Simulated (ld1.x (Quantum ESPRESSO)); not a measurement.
# A PAW potential for Rh, from input to tests

Aim: build the potential from the settings below, then test how well it stands in for the atom: other configurations, scattering, ghost states and the plane-wave cutoff that it needs.

The numbers are computed with ld1.x (Quantum ESPRESSO) 7.5 (PBE, scalar-relativistic, spin-unpolarised reference atom).

## Step 1: The atom and the settings

The settings as typed:

```
element                 : rhodium (Rh, Z = 45)
type                    : PAW
frozen core             : [Ar] 3d10
valence charge          : 17
reference configuration : 4s2 4p6 4d8 5s1 5p0
partial waves           : 4s (bound): rcut 1.25, rcutus 1.35 bohr; 5s (bound): rcut 1.25, rcutus 1.35 bohr; 4p (bound): rcut 1.70, rcutus 2.15 bohr; 5p (bound, empty): rcut 1.70, rcutus 2.15 bohr; 4d (bound): rcut 0.90, rcutus 1.15 bohr; 4d channel at 0.05 Ry: rcut 0.90, rcutus 1.15 bohr
local potential         : all-electron potential smoothed inside 1.45 bohr (lloc = -2)
core correction         : Bessel-smoothed model core inside 0.80 bohr
augmentation charge     : BESSEL, radius 0.65 bohr
```

## Step 2: Generating the potential

The input, Rh.in:

```
 &input
   title='Rh', zed=45., rel=1, dft='PBE', iswitch=3,
   config='[Kr] 4d8 5s1 5p0',
   nld=3, rlderiv=2.35, eminld=-8.0, emaxld=5.0, deld=0.04
 /
 &inputp
   pseudotype=3, lpaw=.true., tm=.true., lloc=-2, rcloc=1.45,
   nlcc=.true., new_core_ps=.true., rcore=0.80,
   which_augfun='BESSEL', rmatch_augfun=0.65,
   file_pseudopw='Rh.UPF', file_wfcaegen='ae.wfc', file_wfcncgen='nc.wfc', file_beta='beta', file_chi='chi', file_wfcusgen='us.wfc'
 /
6
4S  1  0   2.00   0.00  1.25  1.35  0.0
5S  2  0   1.00   0.00  1.25  1.35  0.0
4P  2  1   6.00   0.00  1.70  2.15  0.0
5P  3  1   0.00   0.00  1.70  2.15  0.0
4D  3  2   8.00   0.00  0.90  1.15  0.0
4D  3  2   0.00   0.05  0.90  1.15  0.0
 &test
   configts(1)='4s2 4p6 4d8 5s1 5p0'
 /
```

Started as:

```
$ ld1.x < Rh.in > Rh.out
```

The output, Rh.out (without the banner and most projector matrices):

```text
     Program LD1 v.7.5
     --------------------------- All-electron run ----------------------------

     Rh
     scalar relativistic calculation

     atomic number is 45.00
     dft =PBE   lsd =0 sic =0 latt =0  beta=0.20 tr2=1.0E-14
     Exchange-correlation= PBE
                           (   1   4   3   4   0   0   0)
     mesh =1233 r(mesh) =  98.82371 a.u. xmin = -7.00 dx = 0.01250
     1 Ry =  13.60569312 eV, c = 137.03599908

     n l     nl                  e(Ry)          e(Ha)          e(eV)
     1 0     1S 1( 2.00)     -1693.3289      -846.6645    -23038.9134
     2 0     2S 1( 2.00)      -245.4905      -122.7453     -3340.0684
     2 1     2P 1( 6.00)      -220.0045      -110.0023     -2993.3141
     3 0     3S 1( 2.00)       -43.8678       -21.9339      -596.8524
     3 1     3P 1( 6.00)       -35.4892       -17.7446      -482.8551
     4 0     4S 1( 2.00)        -6.0632        -3.0316       -82.4943
     4 1     4P 1( 6.00)        -3.7058        -1.8529       -50.4205
     3 2     3D 1(10.00)       -22.0941       -11.0470      -300.6054
     4 2     4D 1( 8.00)        -0.4366        -0.2183        -5.9401
     5 0     5S 1( 1.00)        -0.3160        -0.1580        -4.3000
     5 1     5P 1( 0.00)        -0.0625        -0.0313        -0.8508

     final scf error:  2.7E-15 reached in  34 iterations

     Etot =   -9568.237170 Ry,   -4784.118585 Ha, -130182.498656 eV

     Ekin =    9909.476171 Ry,    4954.738085 Ha,  134825.291786 eV
     Encl =  -23095.705631 Ry,  -11547.852816 Ha, -314233.083280 eV
     Eh   =    3894.991096 Ry,    1947.495548 Ha,   52994.053563 eV
     Exc  =    -276.998804 Ry,    -138.499402 Ha,   -3768.760725 eV

     normalization and overlap integrals

     s(1S/1S) =  1.000000  <r> =   0.0326  <r2> =    0.0014  r(max) =   0.0211
     s(2S/2S) =  1.000000  <r> =   0.1419  <r2> =    0.0237  r(max) =   0.1201
     s(2P/2P) =  1.000000  <r> =   0.1237  <r2> =    0.0187  r(max) =   0.0959
     s(3S/3S) =  1.000000  <r> =   0.3906  <r2> =    0.1746  r(max) =   0.3520
     s(3P/3P) =  1.000000  <r> =   0.3905  <r2> =    0.1772  r(max) =   0.3433
     s(4S/4S) =  1.000000  <r> =   0.9803  <r2> =    1.0896  r(max) =   0.8766
     s(4P/4P) =  1.000000  <r> =   1.0819  <r2> =    1.3435  r(max) =   0.9449
     s(3D/3D) =  1.000000  <r> =   0.3704  <r2> =    0.1640  r(max) =   0.2918
     s(4D/4D) =  1.000000  <r> =   1.5921  <r2> =    3.1759  r(max) =   1.1398
     s(5S/5S) =  1.000000  <r> =   3.3065  <r2> =   12.7169  r(max) =   2.6336
     s(5P/5P) =  1.000000  <r> =   5.3143  <r2> =   34.1679  r(max) =   3.9288

     ------------------------ End of All-electron run ------------------------

     --------------------- Generating PAW atomic setup --------------------

      Generating local potential from pseudized AE potential:
      Matching radius rcloc =   1.4500
      Enforcing V''(0)=0 (lloc=-2)

      Local pseudo, rcloc= 1.445 Estimated cut-off energy=    15.43 Ry

      Computing core charge for nlcc:

       r > 0.80 : true rho core
      Core charge pseudized with two Bessel functions
      Integrated core pseudo-charge :   8.48
      Wfc-us  4S rcutus= 1.341  Estimated cut-off energy=    29.21 Ry
      Wfc-us  5S rcutus= 1.341  Estimated cut-off energy=    53.98 Ry
      Wfc-us  4P rcutus= 2.156  Estimated cut-off energy=    19.04 Ry
      Wfc-us  5P rcutus= 2.156  Estimated cut-off energy=    35.66 Ry
      Wfc-us  4D rcutus= 1.154  Estimated cut-off energy=    83.25 Ry
      Wfc-us  4D rcutus= 1.154  Estimated cut-off energy=    84.13 Ry

     Required augmentation: BESSEL   radius:    0.650000
     Suggested rho cutoff for augmentation: 229.60 Ry

     Estimated PAW energy = -469.639776 Ryd

     The PAW screened D coefficients
     4.78219     1.24901     0.00000     0.00000     0.00000     0.00000
     1.24901     0.31910     0.00000     0.00000     0.00000     0.00000
     0.00000     0.00000    -2.56966     0.48167     0.00000     0.00000
     0.00000     0.00000     0.48167     0.01044     0.00000     0.00000
     0.00000     0.00000     0.00000     0.00000    -1.19026    -1.06735
     0.00000     0.00000     0.00000     0.00000    -1.06735    -0.95728

     The PAW descreened D coefficients (US)
    -3.82541    -1.15089     0.00000     0.00000     0.00000     0.00000
    -1.15089    -0.36666     0.00000     0.00000     0.00000     0.00000
     0.00000     0.00000     8.09594    -2.22186     0.00000     0.00000
     0.00000     0.00000    -2.22186    -3.08396     0.00000     0.00000
     0.00000     0.00000     0.00000     0.00000    -0.94854    -0.85085
     0.00000     0.00000     0.00000     0.00000    -0.85085    -0.76316

     ------------------- End of pseudopotential generation -------------------

     [... the all-electron block is printed once more ...]


     Computing logarithmic derivative in   2.33873
     Computing logarithmic derivative in   2.33873
     Computing the partial wave expansion
     R is outside the sphere for l=    0 j= 0.00
     R is outside the sphere for l=    0 j= 0.00
     R is outside the sphere for l=    1 j= 0.00
     R is outside the sphere for l=    1 j= 0.00
     R is outside the sphere for l=    2 j= 0.00
     R is outside the sphere for l=    2 j= 0.00

     ---------------------- Testing the pseudopotential ----------------------

     Rh
     scalar relativistic calculation

     atomic number is 45.00   valence charge is 17.00
     dft = SLA  PW   PBX  PBC   lsd =0 sic =0 latt =0  beta=0.20 tr2=1.0E-14
     mesh =1233 r(mesh) =  98.82371 xmin = -7.00 dx = 0.01250

     n l     nl             e AE (Ry)        e PS (Ry)    De AE-PS (Ry)
     1 0     4S   1( 2.00)       -6.06322       -6.06322        0.00000
     2 1     4P   1( 6.00)       -3.70584       -3.70578       -0.00006
     3 2     4D   1( 8.00)       -0.43659       -0.43658       -0.00000
     2 0     5S   1( 1.00)       -0.31604       -0.31604       -0.00001
     3 1     5P   1( 0.00)       -0.06254       -0.06255        0.00001

     eps = 8.0E-15  iter = 13

     Etot =   -9568.237170 Ry,   -4784.118585 Ha, -130182.498656 eV
     Etotps =  -469.639785 Ry,    -234.819892 Ha,   -6389.774789 eV

     Ekin =     300.719934 Ry,     150.359967 Ha,    4091.503137 eV
     Encl =    -683.488336 Ry,    -341.744168 Ha,   -9299.332547 eV
     Ehrt =     190.127429 Ry,      95.063714 Ha,    2586.815447 eV
     Ecxc =    -276.998812 Ry,    -138.499406 Ha,   -3768.760825 eV
     (Ecc =     -26.419580 Ry,     -13.209790 Ha,    -359.456696 eV)

     ---------------------- End of pseudopotential test ----------------------
```

Run time: 2.5 s. Hardware: 1 thread of Neoverse-V1, shared host. This counts the later configuration tests of the new file too.

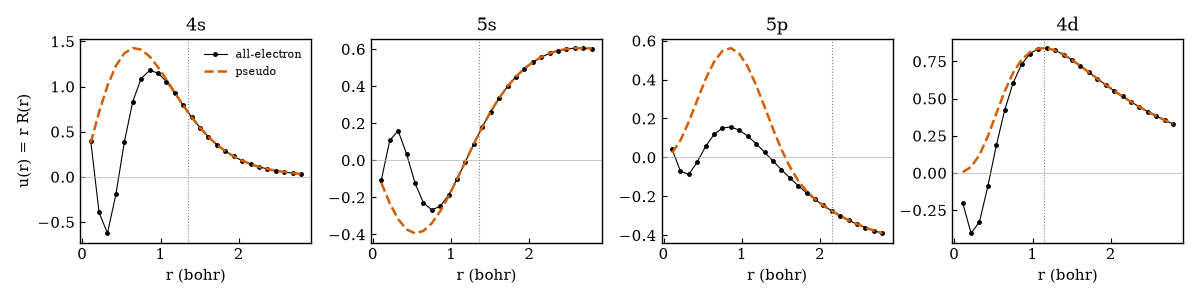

All-electron and pseudo partial waves (4s, 5s, 5p, 4d), with the matching radii dotted. The curves join 26 sampled radii, too few to resolve the innermost nodes.

## Step 3: Testing the new file in other configurations

The input, Rh.test.in:

```
 &input
   title='Rh', zed=45., rel=1, dft='PBE', iswitch=2,
   config='[Kr] 4d8 5s1 5p0'
 /
 &test
   file_pseudo='Rh.UPF', nconf=8,
   configts(1)='4s2 4p6 4d8 5s1 5p0',
   configts(2)='4s2 4p6 4d8 5s0 5p0',
   configts(3)='4s2 4p6 4d7 5s0 5p0',
   configts(4)='4s2 4p6 4d6 5s0 5p0',
   configts(5)='4s2 4p6 4d8 5s0.5 5p0',
   configts(6)='4s2 4p6 4d9 5s0 5p0',
   configts(7)='4s2 4p6 4d8 5s0 5p1',
   configts(8)='4s2 4p6 4d8.5 5s0.5 5p0'
 /
```

Started as:

```
$ ld1.x < Rh.test.in > Rh.test.out
```

Rh.test.out, the pseudopotential blocks, each with the warnings that came before it:

```text
     ---------------------- Testing the pseudopotential ----------------------

     Rh
     scalar relativistic calculation

     atomic number is 45.00   valence charge is 17.00
     dft =SLA  PW   PBX  PBC   lsd =0 sic =0 latt =0  beta=0.20 tr2=1.0E-14
     mesh =1233 r(mesh) =  98.82371 xmin = -7.00 dx = 0.01250

     n l     nl             e AE (Ry)        e PS (Ry)    De AE-PS (Ry)
     1 0     4S   1( 2.00)       -6.06322       -6.06322        0.00000
     2 1     4P   1( 6.00)       -3.70584       -3.70578       -0.00006
     3 2     4D   1( 8.00)       -0.43659       -0.43658       -0.00000
     2 0     5S   1( 1.00)       -0.31604       -0.31604       -0.00001
     3 1     5P   1( 0.00)       -0.06254       -0.06255        0.00001

     eps = 4.2E-15  iter = 14

     Etot =   -9568.237171 Ry,   -4784.118586 Ha, -130182.498677 eV
     Etotps =  -469.639783 Ry,    -234.819892 Ha,   -6389.774769 eV

     Ekin =     300.719951 Ry,     150.359976 Ha,    4091.503374 eV
     Encl =    -683.488351 Ry,    -341.744175 Ha,   -9299.332753 eV
     Ehrt =     190.127428 Ry,      95.063714 Ha,    2586.815440 eV
     Ecxc =    -276.998812 Ry,    -138.499406 Ha,   -3768.760830 eV
     (Ecc =     -26.419580 Ry,     -13.209790 Ha,    -359.456696 eV)

     ---------------------- End of pseudopotential test ----------------------

     ---------------------- Testing the pseudopotential ----------------------

     Rh
     scalar relativistic calculation

     atomic number is 45.00   valence charge is 17.00
     dft =SLA  PW   PBX  PBC   lsd =0 sic =0 latt =0  beta=0.20 tr2=1.0E-14
     mesh =1233 r(mesh) =  98.82371 xmin = -7.00 dx = 0.01250

     n l     nl             e AE (Ry)        e PS (Ry)    De AE-PS (Ry)
     1 0     4S   1( 2.00)       -6.62848       -6.62221       -0.00627  !
     2 1     4P   1( 6.00)       -4.27358       -4.27975        0.00617  !
     3 2     4D   1( 8.00)       -0.99835       -0.99674       -0.00161
     2 0     5S   1( 0.00)       -0.79233       -0.79233        0.00000
     3 1     5P   1( 0.00)       -0.45522       -0.45527        0.00006

     eps = 2.6E-15  iter = 26

     Etot =   -9567.688836 Ry,   -4783.844418 Ha, -130175.038199 eV
     Etotps =  -469.091256 Ry,    -234.545628 Ha,   -6382.311679 eV
     dEtot_ae =       0.548335 Ry
     dEtot_ps =       0.548527 Ry,   Delta E=      -0.000192 Ry

     Ekin =     301.385945 Ry,     150.692973 Ha,    4100.564686 eV
     Encl =    -674.521581 Ry,    -337.260790 Ha,   -9177.333635 eV
     Ehrt =     180.761750 Ry,      90.380875 Ha,    2459.388900 eV
     Ecxc =    -276.717371 Ry,    -138.358685 Ha,   -3764.931630 eV
     (Ecc =     -26.419580 Ry,     -13.209790 Ha,    -359.456696 eV)

     ---------------------- End of pseudopotential test ----------------------

     Warning: n=2, l=1 expected 0 nodes, found 1
     ---------------------- Testing the pseudopotential ----------------------

     Rh
     scalar relativistic calculation

     atomic number is 45.00   valence charge is 17.00
     dft =SLA  PW   PBX  PBC   lsd =0 sic =0 latt =0  beta=0.20 tr2=1.0E-14
     mesh =1233 r(mesh) =  98.82371 xmin = -7.00 dx = 0.01250

     n l     nl             e AE (Ry)        e PS (Ry)    De AE-PS (Ry)
     1 0     4S   1( 2.00)       -7.60381       -7.64066        0.03685  !
     2 1     4P   1( 6.00)       -5.23634       -5.22665       -0.00969  !
     3 2     4D   1( 7.00)       -1.89203       -1.90833        0.01629  !
     2 0     5S   1( 0.00)       -1.44603       -1.44856        0.00253
     3 1     5P   1( 0.00)       -1.01309       -1.10353        0.09043  !

     eps = 8.0E-15  iter = 24

     Etot =   -9566.254826 Ry,   -4783.127413 Ha, -130155.527503 eV
     Etotps =  -467.650981 Ry,    -233.825490 Ha,   -6362.715736 eV
     dEtot_ae =       1.982345 Ry
     dEtot_ps =       1.988802 Ry,   Delta E=      -0.006458 Ry

     Ekin =     293.102596 Ry,     146.551298 Ha,    3987.863980 eV
     Encl =    -651.040162 Ry,    -325.520081 Ha,   -8857.852659 eV
     Ehrt =     165.935185 Ry,      82.967593 Ha,    2257.663206 eV
     Ecxc =    -275.648600 Ry,    -137.824300 Ha,   -3750.390262 eV
     (Ecc =     -26.419580 Ry,     -13.209790 Ha,    -359.456696 eV)

     ---------------------- End of pseudopotential test ----------------------
```

5 tests gave no usable energy difference (4s2 4p6 4d6 5s0 5p0; 4s2 4p6 4d8 5s0.5 5p0; 4s2 4p6 4d9 5s0 5p0; 4s2 4p6 4d8 5s0 5p1; others); the test run stopped with "negative rho".

Energies count from the reference configuration 4s2 4p6 4d8 5s1 5p0; the error is all-electron less pseudo. A star marks tests that logged a warning. The frozen-core shift comes from a second all-electron run, not shown, with the core orbitals held at their reference shape; it is that run's ΔE less the relaxed one.

| valence configuration | charge | ΔE all-electron (eV) | error AE − PS (meV) | frozen-core shift (meV) |
| --- | --- | --- | --- | --- |
| 4s2 4p6 4d8 5s0 5p0 | +1 | 7.460 | -2.6 | +1.8 |
| 4s2 4p6 4d7 5s0 5p0 * | +2 | 26.971 | -88 | +0.2 |

## Step 4: Does it scatter like the atom?

Taken from the files of the generation run. The phase is arctan(r·u′/u) with u = r·R, unwrapped, with energies in Ry. A pole is an energy at which the radial function vanishes at the test radius. The pseudo phase is shifted by a multiple of π to meet the all-electron one at the reference energy. Levels narrower than the energy grid can be missing from the poles. Left out: p, where the overlap operator is not positive , so their phases aren't trusted. The last column is the largest difference on the grid between −1 and +1 Ry.

| channel | radius (bohr) | reference (Ry) | poles AE | poles PS | window around the reference with phases within 0.05 rad (Ry) | largest difference near zero (rad) |
| --- | --- | --- | --- | --- | --- | --- |
| s | 2.34 | -0.32 | -6.02, 3.49 | -6.02, 3.47 | the whole range | 0.000 |
| d | 2.34 | -0.44 | 0.09 | 0.09 | the whole range | 0.000 |

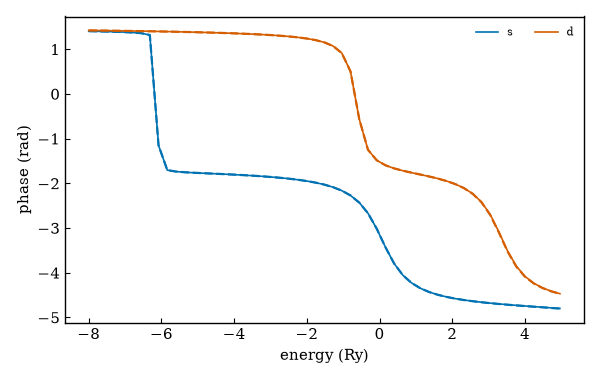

Phases by channel: all-electron solid, pseudo dashed.

## Step 5: Plane-wave convergence, by spherical Bessel functions

This step uses the generator's waves and projectors in a separate script. Basis: spherical Bessel functions vanishing at 20 bohr, q² up to the cutoff; potential fixed at the reference.

No cutoffs are read. The overlap operator is not positive in p (lowest eigenvalue -6.448), so the test is not defined there. The ghost test is not conclusive.

## Step 6: What came out

| quantity | value |
| --- | --- |
| cutoffs | not determined |
| bound ghosts | not determined |
| largest test error (AE − PS) | -88 meV, for 4s2 4p6 4d7 5s0 5p0 (this test logged a warning) (5 tests unsolved) |
| largest phase difference near zero energy, channels read | 0.000 rad |
| lowest eigenvalue of the overlap (Bessel basis) | -6.448 (p) |

The overlap operator is not positive definite in p, so a plane-wave run would break down once the basis is large enough. By total energies transferability is fair where solved: the largest error is 88 meV on 27.0 eV, for 4s2 4p6 4d7 5s0 5p0. Freezing the core alone would shift it much less, so the error comes from the pseudisation. The test run broke off, so later configurations gave nothing; the verdict rests on few tests. No cutoffs are read. Ghosts could not be judged. Near zero energy the phases of the channels with partial waves that could be evaluated agree within 0.001 rad. These are tests on the free atom; a crystal test is still owed.
